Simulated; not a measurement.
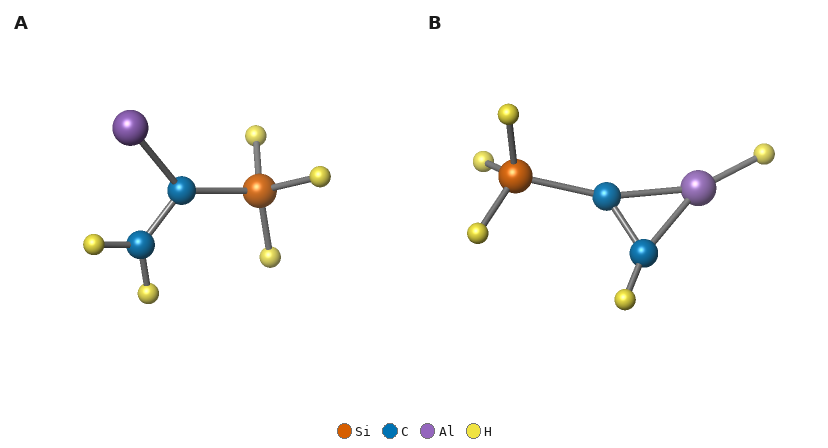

2 stationary structures of one formula. Geometries: PBE0-D4/def2-TZVP. Electronic energies: RHF-CCSD(T) (frozen core)/def2-TZVPP, without zero-point energy. No frequency run is at hand to confirm each as a minimum. Each is one conformer, not always the lowest.

### Rank them by energy, lowest first.

A is lowest; B lies 73.9 kJ/mol above it.

Give E(B) − E(A) in kJ/mol at these levels too: ωB97M-V/def2-TZVPP; PBE-D4/def2-TZVPP; PBE0-D4/def2-TZVP; PBE0-D4/def2-TZVPP; RHF-CCSD(T) (frozen core)/def2-TZVPP; r2SCAN-D4/def2-TZVPP; B3LYP-D4/def2-TZVPP.

| level | E(B) − E(A) (kJ/mol) |
| --- | --- |
| ωB97M-V/def2-TZVPP | +72.3 |
| PBE-D4/def2-TZVPP | +71.6 |
| PBE0-D4/def2-TZVP | +69.7 |
| PBE0-D4/def2-TZVPP | +70.1 |
| RHF-CCSD(T) (frozen core)/def2-TZVPP | +73.9 |
| r2SCAN-D4/def2-TZVPP | +50.6 |
| B3LYP-D4/def2-TZVPP | +78.6 |

Time and hardware: 14 timed runs behind this (inputs of 9 atoms) needed 4.1 to 81 s of wall time each (median 7.5 s), on 2 threads of Intel Xeon Platinum 8259CL. The hosts were shared, and the program was a development build.
